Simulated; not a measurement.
# Te2Mo monolayer (2H): modes against biaxial strain in the plane of the sheet, part 2 of 3

Aim: how do the optical modes of Te2Mo monolayer (2H) shift and split under this strain?

DFT PBEsol, scalar-relativistic, plane waves, PAW; PAW set soft_1.

So far: Starting point; Relaxation.

## 3. Tight relaxation

Phonons need small forces and stress, so the relaxation is finished with tight tolerances on 9×9×1 k points.

Contents of input.yaml:

```yaml
crystal:
  lattice:
    - [3.4909760873, 0.0, 0.0]
    - [-1.7454880436, 3.0232739756, 0.0]
    - [0.0, 0.0, 31.0]
  atoms:
    - { symbol: Mo, position: [0.3333333333, 0.6666666667, 0.3225806452] }
    - { symbol: Te, position: [0.6666666667, 0.3333333333, 0.3807536595] }
    - { symbol: Te, position: [0.6666666667, 0.3333333333, 0.2644076308] }
  periodic: [true, true, false]
kpoints:
  mp_grid: { grid: [9, 9, 1] }
hamiltonian:
  xc: pbesol
  pseudopotentials: { kind: paw, paw: { folder: soft_1 }, xc_functional: pbe }
scf:
  occupations: { method: fixed }
output:
  forces: true
  stress: true
  eigenvalues: true
  write_density: true
  write_potential: true
  elf: true
  volumetric_format: npy
relax:
  adjacent_minimum: "off"
  f_tol: 0.001
  max_steps: 60
  cell: { stress_2d_tol: 0.002 }
```

Command:

```
$ dft run input.yaml --threads 4 --pin off --max-ram 16384MiB --backend cpu --events-out ev --progress --plain --runs-dir out
```

Numbers of over 12 decimals in the logs are rounded to 6 here.

Output:

```text
[...]
Crystal: 3 atoms, lattice volume = 327.179 Å³
Basis set: ecut = 420 eV, 6373 PW (Γ), exchange–correlation on 48×48×432 points (8 copies of the dense FFT grid, shifted against one another)
Bands: 28, of which v1, the nominal top of the filled ones, is band 23 counted from 1 (22 counted from 0)
Symmetry: 12 space group operations
[...]
k-points: 12 of 81 (time reversal used)
[...]
--- Relaxed structure (1 steps of the walk, 1 accepted, 1 SCFs on fresh bases) ---
[...]
cell:  # Å, volume = 327.1795 Å³
    - [3.490976, -2.8867589464264648e-11, 0.0]
    - [-1.745488, 3.023274, 0.0]
    - [0.0, 0.0, 31.0]
  atoms:
    - { symbol: Mo, position: [0.333333, 0.666667, 0.322581] }
    - { symbol: Te, position: [0.666667, 0.333333, 0.380754] }
    - { symbol: Te, position: [0.666667, 0.333333, 0.264408] }
[key lines of the parts left out:]
SCF converged after 8 iterations
Free energy (F): -18701.485408 eV
Fermi energy:    -4.926153 eV
P = ½ c Tr σ = 0.0010 N/m
```

Run time: 10 s. Hardware: 4 threads of Arm Neoverse V1, shared host; peak memory 0.63 GiB.

Little changed from the start: no atom moved by 0.005 Å and no cell edge by 0.1 %.

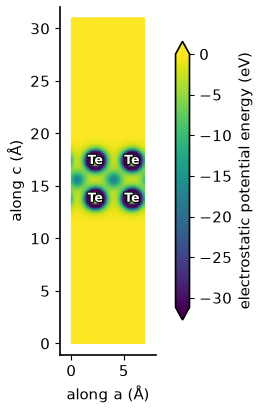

Electrostatic potential energy in the ac plane at fractional y = 0.333, with atoms of Te within 0.2 Å of it. With pseudopotentials it is smooth inside the atoms' cores, unlike the true potential.

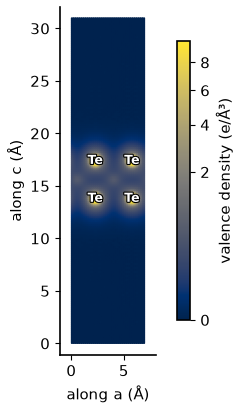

Valence density in the ac plane at fractional y = 0.333, with atoms of Te within 0.2 Å of it. It is the smooth field of the valence electrons, not physical close to the nuclei. The colour scale is stretched toward low values.

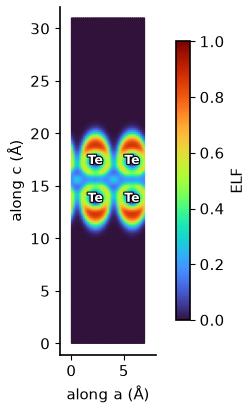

ELF in the ac plane at fractional y = 0.333, with atoms of Te within 0.2 Å of it. It is the smooth field of the valence electrons, not physical close to the nuclei.

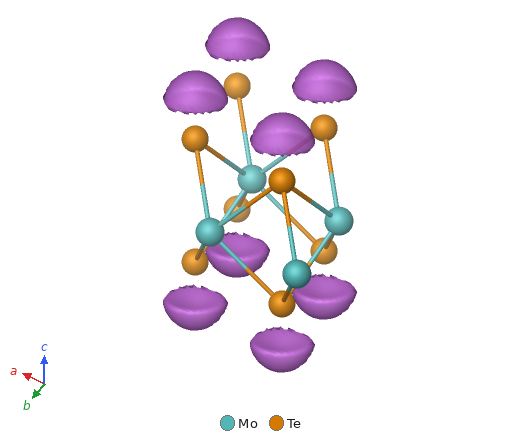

Surface of ELF = 0.78. 2×2×1 cells are drawn.

The largest force component left is 0.56 meV/Å, within the tolerances set.

## 4. Modes at rest

The force constants come from the linear response of the density to a displacement.

The modes at rest are the reference of the series.

input.yaml: that of step 3 with these lines changed.

```diff
@@ -18,13 +18,4 @@
 output:
-  forces: true
-  stress: true
   eigenvalues: true
-  write_density: true
-  write_potential: true
-  elf: true
-  volumetric_format: npy
-relax:
-  adjacent_minimum: "off"
-  f_tol: 0.001
-  max_steps: 60
-  cell: { stress_2d_tol: 0.002 }
+phonons:
+  method: dfpt
```

Output:

```text
Warning: crystal.symmetry: narrowed to the stabiliser of the run's FFT grids — unitary ops 12 → 6. A phonons.method: dfpt run fills in the rows of the dynamical matrix that it does not solve by its symmetry operations, which is exact only for operations that map its FFT grids onto themselves: filled in by any other, the frequencies could depend on the order in which like atoms are typed, or, by more than the grids' own error, on where the crystal sits among the grids' points. Excluded: 6 operations. The run can therefore solve more perturbations, solve them on more k-points, or both, and cost more. [rest of the remark cut]
[...]
Crystal: 3 atoms, lattice volume = 327.179 Å³
Basis set: ecut = 420 eV, 6373 PW (Γ), exchange–correlation on 48×48×432 points (8 copies of the dense FFT grid, shifted against one another)
Bands: 28, of which v1, the nominal top of the filled ones, is band 23 counted from 1 (22 counted from 0)
Symmetry: 12 space group operations
k-points: 25 of 81 (irreducible under 2 space group operations, time reversal used)
[...]
SCF iter   1: F=—  HF=-18702.227338 eV  |F-HF|=—  |Δ(HF+E_count)|=         —  Δρ=2.40e-2  dr2=2.55e0  ethr=3.10e-3  ⟨swp⟩=7.4  Hψ=3567  notcnv=0  defer=69
[...]
SCF iter  13: F=-18701.485408 eV  HF=-18701.485408 eV  |F-HF|=5.09e-11  |Δ(HF+E_count)|=  9.46e-11  Δρ=4.08e-8  dr2=6.44e-12  ethr=1.00e-12  ⟨swp⟩=29.0  Hψ=7775  notcnv=0
SCF 1 converged in 13 iterations: F = -18701.485408 eV  dr2 = 6.44e-12
[...]
DFPT response loops at Γ: preconditioner auto → none (the input reference at scf.mixing.eps_inf says where Resta's filter doesn't serve); β = 0.50; Broyden in place of MSR1
SCF converged after 13 iterations
Free energy (F): -18701.485408 eV
[...]
Internal energy: -18701.485408 eV  (E = F + TS)
E sigma→0 (E₀):  -18701.485408 eV
Fermi energy:    -4.926157 eV
[...]
--- Band table (eV; the first three rows and the last of 25) ---
  k-point 0: bands = [... 19 lower, -6.5572, -5.7527, -5.7527, -5.4931, -1.6512 (-1.6512°), -1.6512 (-1.6512°), -1.3540, -1.3540, ... 1 higher]
  k-point 1: bands = [... 19 lower, -6.4089, -5.9788, -5.6652, -5.5016, -2.2999, -2.2805, -1.7293 (-1.7293°), -1.5158, ... 1 higher]
  k-point 2: bands = [... 19 lower, -6.4669, -6.0100, -5.9736, -5.6872, -3.2897, -2.6768, -2.4588, -1.2843, ... 1 higher]
  k-point 24: bands = [... 19 lower, -7.8116, -7.2090, -6.1405, -5.3153, -3.5639, -3.0910, -2.7947, -1.2672, ... 1 higher]
  ° read free of the cell's end (the report's vacuum.weakly_bound_levels)
--- Phonons (Γ-DFPT): 6 representative perturbations + reference, on 25 of 81 k-points (Σ response iterations 25) ---
  ASR residual: 1.250e-4 → 0.000e0 eV/Å²; symmetrization residual: 8.500e-5 eV/Å²
  The last average, over the group as it would stand without the narrowing to the FFT grids, took up to 1.944e-6 eV/Å² of the zone centre's force constants
  ASR residual per site (eV/Å²): 8.29e-5 1.25e-4 1.22e-4
  Γ frequencies (cm⁻¹): 0.00 0.00 0.00 118.18 118.18 173.34 238.23 238.23 295.27
  non-analytic LO–TO correction: not included (Born effective charges unavailable; polar crystals: no LO–TO splitting at Γ)
```

Run time: 52 s. Hardware: 4 threads; peak memory 1.2 GiB; 3.3 min of CPU time.

In the SCF lines HF is the Harris–Foulkes energy and dr2 the Hartree energy of the density residual, in eV; the loop may stop once dr2 is under the threshold and the program's other checks hold. Hψ counts applications of the Hamiltonian.

Numbers from this step:

```
sum-rule residual before enforcement                    : 1.25e-4 eV/Å²
point group                                             : -6m2
highest optical mode at the zone centre (no LO-TO term) : 295.3 cm⁻¹
lowest optical zone-centre mode                         : 118.2 cm⁻¹
```

Without the LO-TO term. Patterns of degenerate modes are one choice out of their space. The modes at Γ (shares of kinetic energy by element, %):

```csv
mode,frequency (cm⁻¹),symmetry,Mo %,Te %
1,0.0,acoustic,27,73
2,0.0,acoustic,27,73
3,0.0,acoustic,27,73
4,118.2,E'',0,100
5,118.2,E'',0,100
6,173.3,A1',0,100
7,238.2,E',73,27
8,238.2,E',73,27
9,295.3,A2'',73,27
```

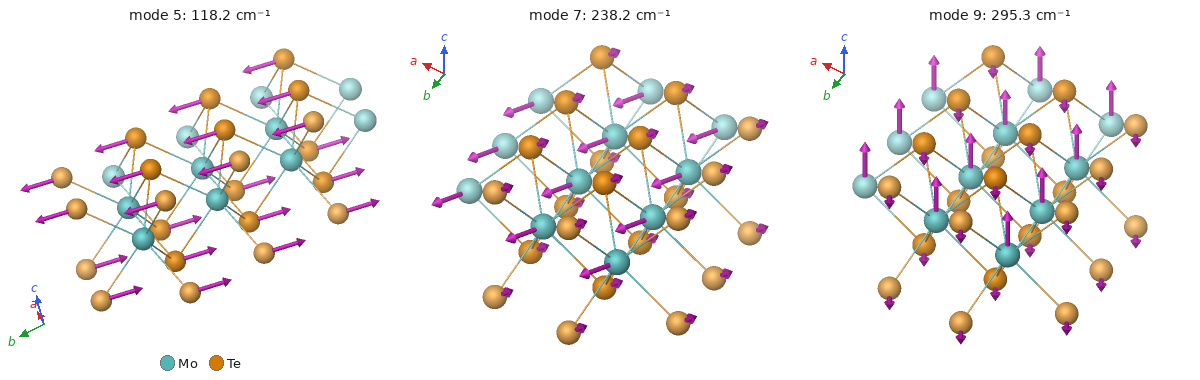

Displacement patterns of modes 5, 7 and 9 at Γ; arrows are exaggerated. 2×3×1 cells are drawn. Some periodic images of atoms are drawn too.

Before it was imposed, the acoustic sum rule was missed by 1.3e-4 eV/Å². Small misses are needed for a sound result but don't prove that mesh and cutoff are converged. The lowest optical mode is real, 118 cm⁻¹.

## 5. A member of the series: biaxial strain of +5 % in the plane of the sheet

The cell takes a biaxial strain of +5 % in the plane of the sheet. The cell is held, and the atoms relax in it.

input.yaml, the sections that differ from step 4:

```yaml
crystal:
  lattice:
    - [3.6655248917, 0.0, 0.0]
    - [-1.8327624458, 3.1744376744, 0.0]
    - [0.0, 0.0, 31.0]
  atoms:
    - { symbol: Mo, position: [0.3333333333, 0.6666666667, 0.3225806452] }
    - { symbol: Te, position: [0.6666666667, 0.3333333333, 0.3791090812] }
    - { symbol: Te, position: [0.6666666667, 0.3333333333, 0.2660522092] }
  periodic: [true, true, false]
scf:
  occupations: { method: gaussian, width: 0.02 }
output:
  forces: true
  stress: true
  eigenvalues: true
relax:
  adjacent_minimum: "off"
  f_tol: 0.001
  max_steps: 60
# kpoints, hamiltonian: as in step 4
# phonons: removed
```

Output:

```text
[...]
--- Relaxed structure (5 steps of the walk, 4 accepted, 0 SCFs on fresh bases) ---
  F+E_penalty+E_count = -18701.31962895 eV   max|allowed force component| = 7.183e-5 eV/Å
  cell:  # Å, volume = 360.7154 Å³
    - [3.665525, -2.886755449014045e-11, 0.0]
    - [-1.832762, 3.174438, 0.0]
    - [0.0, 0.0, 31.0]
  atoms:
    - { symbol: Mo, position: [0.333333, 0.666667, 0.322581] }
    - { symbol: Te, position: [0.666667, 0.333333, 0.378731] }
    - { symbol: Te, position: [0.666667, 0.333333, 0.266430] }
[key lines of the parts left out:]
SCF converged after 2 iterations
Free energy (F): -18701.319629 eV
Fermi energy:    -4.745254 eV
P = ½ c Tr σ = -4.5754 N/m
```

It took 18 s on 4 threads; peak memory 0.66 GiB; 67 s of CPU time.

The steps of the relaxation:

| step | energy less that of the first step (eV) | largest force component (eV/Å) |
| --- | --- | --- |
| 1 | 0.0000 | 0.1605 |
| 2 | 0.0139 | 0.4843 |
| 3 | -0.0019 | 0.0094 |
| 4 | -0.0019 | 0.0001 |
| 5 | -0.0019 | 0.0001 |

Relaxation step 2 was tried and not accepted.

Forces are held to the 12 operations that the run works with; a distortion that breaks them can't arise in this run.

The atoms that moved most (Å):

| atom | dx | dy | dz | length |
| --- | --- | --- | --- | --- |
| Te3 | 0.000 | 0.000 | 0.012 | 0.012 |
| Te2 | 0.000 | 0.000 | -0.012 | 0.012 |

The relaxed structure:

```cif
data_structure
_symmetry_space_group_name_H-M 'P 1'
_symmetry_Int_Tables_number 1
_cell_length_a 3.6655
_cell_length_b 3.6655
_cell_length_c 31.0000
_cell_angle_alpha 90.000
_cell_angle_beta 90.000
_cell_angle_gamma 120.000
_cell_volume 360.72
loop_
_atom_site_label
_atom_site_type_symbol
_atom_site_fract_x
_atom_site_fract_y
_atom_site_fract_z
_atom_site_occupancy
Mo1 Mo 0.33333 0.66667 0.32258 1
Te2 Te 0.66667 0.33333 0.37873 1
Te3 Te 0.66667 0.33333 0.26643 1
```

Numbers from this step:

* gap on the k-mesh: 0.8255 eV
* area per atom: 3.879 Å²

The largest force component left is 0.072 meV/Å.

## 6. Zone-centre modes of the member: biaxial strain of +5 % in the plane of the sheet

The zone-centre modes follow for biaxial strain of +5 % in the plane of the sheet.

input.yaml, the sections that differ from step 5:

```yaml
crystal:
  lattice:
    - [3.6655248917, 0.0, 0.0]
    - [-1.8327624458, 3.1744376744, 0.0]
    - [0.0, 0.0, 31.0]
  atoms:
    - { symbol: Mo, position: [0.3333333333, 0.6666666667, 0.3225806452] }
    - { symbol: Te, position: [0.6666666667, 0.3333333333, 0.3787314982] }
    - { symbol: Te, position: [0.6666666667, 0.3333333333, 0.2664297922] }
  periodic: [true, true, false]
scf:
  occupations: { method: fixed }
output:
  eigenvalues: true
phonons:
  method: dfpt
# kpoints, hamiltonian: as in step 5
# relax: removed
```

Output:

```text
[...]
Crystal: 3 atoms, lattice volume = 360.715 Å³
Basis set: ecut = 420 eV, 6991 PW (Γ), exchange–correlation on 50×50×432 points (8 copies of the dense FFT grid, shifted against one another)
Bands: 28, of which v1, the nominal top of the filled ones, is band 23 counted from 1 (22 counted from 0)
Symmetry: 12 space group operations
k-points: 25 of 81 (irreducible under 2 space group operations, time reversal used)
[...]
SCF iter   1: F=—  HF=-18702.100244 eV  |F-HF|=—  |Δ(HF+E_count)|=         —  Δρ=2.50e-2  dr2=3.24e0  ethr=3.10e-3  ⟨swp⟩=7.7  Hψ=3597  notcnv=0  defer=72
[...]
SCF iter  11: F=-18701.319629 eV  HF=-18701.319629 eV  |F-HF|=1.46e-10  |Δ(HF+E_count)|=  5.82e-11  Δρ=4.30e-8  dr2=9.91e-12  ethr=1.00e-12  ⟨swp⟩=28.4  Hψ=7508  notcnv=0
SCF 1 converged in 11 iterations: F = -18701.319629 eV  dr2 = 9.91e-12
[...]
SCF converged after 11 iterations
Free energy (F): -18701.319629 eV
[...]
Internal energy: -18701.319629 eV  (E = F + TS)
E sigma→0 (E₀):  -18701.319629 eV
Fermi energy:    -5.158053 eV
[...]
--- Band table (eV; the first three rows and the last of 25) ---
  k-point 0: bands = [... 19 lower, -6.3136, -6.1536, -6.1536, -5.1902, -2.2904, -2.2904, -1.9691, -1.9691, ... 1 higher]
  k-point 1: bands = [... 19 lower, -6.8686, -6.3531, -5.7691, -5.2633, -2.7911, -2.6618, -2.2831, -2.1268, ... 1 higher]
  k-point 2: bands = [... 19 lower, -6.7827, -6.5361, -5.8521, -5.5853, -3.3848, -3.0035, -2.9259, -1.8127, ... 1 higher]
  k-point 24: bands = [... 19 lower, -7.6830, -7.2416, -6.0483, -5.5961, -3.7163, -3.6117, -2.9274, -1.5750, ... 1 higher]
[...]
ASR residual: 1.165e-4 → 0.000e0 eV/Å²; symmetrization residual: 6.145e-5 eV/Å²
[...]
ASR residual per site (eV/Å²): 1.16e-4 5.57e-5 3.92e-5
  Γ frequencies (cm⁻¹): 0.00 0.00 0.00 114.31 114.31 172.26 227.55 227.55 284.80
[...]
```

Run time: 61 s. Hardware: 4 threads; peak memory 1.3 GiB.

This step gave:

| Item | Value |
| --- | --- |
| sum-rule residual before enforcement | 1.16e-4 eV/Å² |
| highest optical mode at the zone centre (no LO-TO term) | 284.8 cm⁻¹ |
| lowest optical zone-centre mode | 114.3 cm⁻¹ |

Without the LO-TO term. Patterns of degenerate modes are one choice out of their space. Modes at Γ, with each element's share of the kinetic energy:

```
mode  frequency (cm⁻¹)  symmetry  Mo %  Te %
   1               0.0  acoustic    27    73
   2               0.0  acoustic    27    73
   3               0.0  acoustic    27    73
   4             114.3       E''     0   100
   5             114.3       E''     0   100
   6             172.3       A1'     0   100
   7             227.6        E'    73    27
   8             227.6        E'    73    27
   9             284.8      A2''    73    27
```

The lowest optical mode is real, 114 cm⁻¹, and the highest lies at 284.8 cm⁻¹.

Between step 4 and this run (strain 5 %) the value for the highest optical mode at the zone centre (no LO-TO term) moves from 295 cm⁻¹ to 285 cm⁻¹ (-4 %).

## 7. A member of the series: biaxial strain of -3 % in the plane of the sheet

The cell takes a biaxial strain of -3 % in the plane of the sheet. The cell is held, and the atoms relax in it.

input.yaml, the sections that differ from step 6:

```yaml
crystal:
  lattice:
    - [3.3862468047, 0.0, 0.0]
    - [-1.6931234024, 2.9325757564, 0.0]
    - [0.0, 0.0, 31.0]
  atoms:
    - { symbol: Mo, position: [0.3333333333, 0.6666666667, 0.3225806452] }
    - { symbol: Te, position: [0.6666666667, 0.3333333333, 0.3816505027] }
    - { symbol: Te, position: [0.6666666667, 0.3333333333, 0.2635107877] }
  periodic: [true, true, false]
scf:
  occupations: { method: gaussian, width: 0.02 }
output:
  forces: true
  stress: true
  eigenvalues: true
relax:
  adjacent_minimum: "off"
  f_tol: 0.001
  max_steps: 60
# kpoints, hamiltonian: as in step 6
# phonons: removed
```

Output:

```text
[...]
Crystal: 3 atoms, lattice volume = 307.843 Å³
Basis set: ecut = 420 eV, 6043 PW (Γ), exchange–correlation on 48×48×432 points (8 copies of the dense FFT grid, shifted against one another)
Bands: 28, of which v1, the nominal top of the filled ones, is band 23 counted from 1 (22 counted from 0)
Symmetry: 12 space group operations
[...]
--- Relaxed structure (5 steps of the walk, 4 accepted, 0 SCFs on fresh bases) ---
  F+E_penalty+E_count = -18701.41504960 eV   max|allowed force component| = 1.001e-4 eV/Å
  cell:  # Å, volume = 307.8432 Å³
    - [3.386247, 2.8867400172654334e-11, 0.0]
    - [-1.693123, 2.932576, 0.0]
    - [0.0, 0.0, 31.0]
  atoms:
    - { symbol: Mo, position: [0.333333, 0.666667, 0.3225806452] }
    - { symbol: Te, position: [0.666667, 0.333333, 0.382116] }
    - { symbol: Te, position: [0.666667, 0.333333, 0.263045] }
[key lines of the parts left out:]
SCF converged after 2 iterations
Free energy (F): -18701.415050 eV
Fermi energy:    -4.176084 eV
P = ½ c Tr σ = 3.7997 N/m
```

Elapsed: 15 s, on 4 threads; peak memory 0.6 GiB.

[end of part 2 of 3]

[Logs are printed without paths, hosts, clocks, repeated set-up lines and the standing remarks that a program may print on its own settings, such as how far it seeks lower states.]

[Hosts, paths, dates, database ids (printed as entryN), source tags and the programs' standing remarks are cut or masked in the printed files.]
